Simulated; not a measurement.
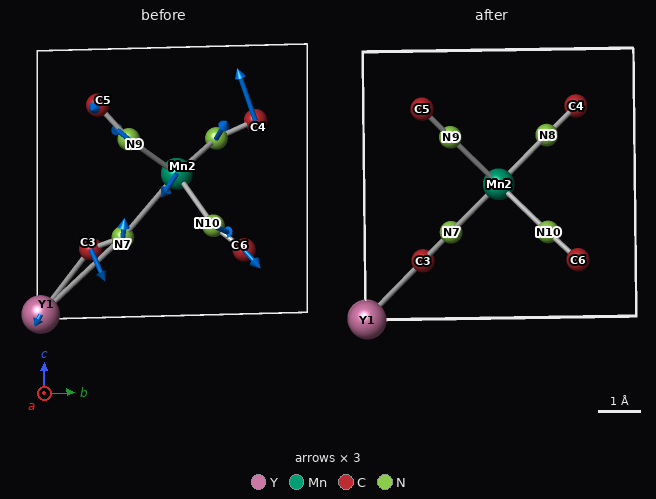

The structure of crystalline YMnC$_{4}$N$_{4}$ (a generated structure, set up in P1) (coarse preliminary run) before (left) and after (right) a relaxation, at one scale. The blue arrows give the displacements (the part carried along by the change of the cell is left out), magnified 3 times.

A ball-and-stick model of the cell of the calculation, seen along the a axis.

Theory: DFT PBE, scalar-relativistic, plane waves, PAW.

Input
```yaml
crystal:
  lattice:
    - [6.2755900695, 0.0029956857, 0.1001515066]
    - [0.0029956857, 6.4896619407, 0.0825873665]
    - [0.1001515066, 0.0825873665, 6.4488249719]
  atoms:
    - { symbol: "Y", position: [-0.0001095093, 0.0130516114, 0.0172360194], spin: -0.11 }
    - { symbol: Mn, position: [0.5157571262, 0.5167553333, 0.528804654], spin: 3.69 }
    - { symbol: C, position: [0.2165356998, 0.1982768934, 0.2567709939] }
    - { symbol: C, position: [0.2043282074, 0.8083020805, 0.7198121847] }
    - { symbol: C, position: [0.76021704, 0.2240659359, 0.7920491477] }
    - { symbol: C, position: [0.7704701451, 0.7663822056, 0.238424309] }
    - { symbol: "N", position: [0.3121437095, 0.3173697366, 0.297226233] }
    - { symbol: "N", position: [0.2814031443, 0.6636942679, 0.656849435] }
    - { symbol: "N", position: [0.7244457314, 0.3393425297, 0.661435783] }
    - { symbol: "N", position: [0.7148087055, 0.6527594057, 0.3313912403] }
basis:
  ecutwfc: 420
kpoints:
  mp_grid: { grid: [4, 4, 4] }
hamiltonian:
  xc: pbe
scf:
  occupations: { method: gaussian, width: 0.2 }
  lower_state_search: "off"
output:
  forces: true
  stress: true
  eigenvalues: true
  populations: true
magnetization:
  spin_polarized: true
relax:
  adjacent_minimum: "off"
  f_tol: 0.025
  max_steps: 60
  cell: { stress_tol: 0.25 }
```

Launched with:
```bash
dft run input.yaml --threads 1 --pin off --max-ram 2560MiB --backend cpu --events-out ev --progress --plain --runs-dir out
```

### What changed between the two?

The energy falls by 562 meV per atom in 5 accepted moves (6 points after the start). The largest force component goes from 25 to 0.01 eV/Å. The pressure goes from 13.73 to 0.00 GPa. The SCF was repeated once at an unchanged geometry on a basis and grid sized afresh for the cell, which shifted the energy by 0.3 meV per atom at most. The atom that moves furthest relative to the cell is C4 (0.45 Å roughly along [0 −1 3]). By element the largest moves are C 0.45 Å, N 0.33 Å, Mn 0.26 Å, Y 0.11 Å. The drawn cell changes as follows: a 6.276 → 6.307 Å (+0.5 %), b 6.490 → 6.505 Å (+0.2 %), c 6.450 → 6.443 Å (−0.1 %), α 88.5° → 89.8°, β 88.2° → 88.9°, γ 89.9° → 89.6°; the volume changes by +0.7 %. Near-neighbour distances that change, for instance: Mn2–N7 2.400 → 1.992 Å, Y1–C4 2.658 → 2.390 Å, Y1–N7 3.379 → 3.575 Å, C6–N10 0.995 → 1.176 Å. Bond angles that change, for instance: Mn2–N9–C5 147.6° → 179.4°, Y1–C4–N8 151.9° → 179.1°, Mn2–N8–C4 152.5° → 178.5°. The space group stays P1 (No. 1).

Timing: the PBE cell relaxation behind this (10 atoms in its input) needed 6.3 min (wall time) on one thread of AMD EPYC 9R14 (Zen 4), with a peak memory of 0.94 GiB. The host was shared, so the time is rough. The program was a development build.
